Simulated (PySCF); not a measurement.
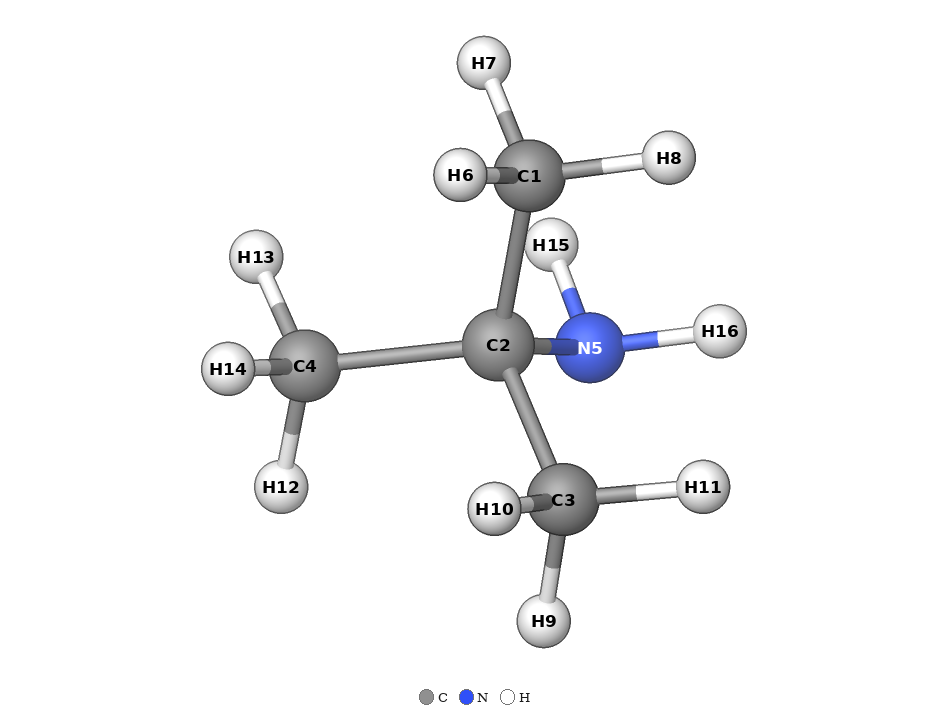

The geometry was computed by an optimisation with PBE0-D3(BJ)/def2-SVP. No frequency run is at hand to confirm it as a minimum. Properties computed with B3LYP/pcJ-1 indirect spin-spin coupling, non-relativistic, gas phase (PySCF 2.14.0). Isotopes: 13C, 1H, 15N.

Give the spin–spin coupling constants of these pairs, with the number of bonds between them: C2/N5, C1/N5, C3/N5, C4/N5, N5/H11, N5/H13, N5/H10, N5/H14.

```tsv
pair	bonds apart	J (Hz)
C2, N5	1	−3.6
C1, N5	2	2.2
C3, N5	2	−5.4
C4, N5	2	−5.4
N5, H11	3	−1.4
N5, H13	3	−1.5
N5, H10	3	−7.8
N5, H14	3	−7.8
```

Cost: the B3LYP/pcJ-1 indirect spin-spin coupling run behind this (16 atoms in its input) needed 23 s (wall time) on one thread (processor not recorded).
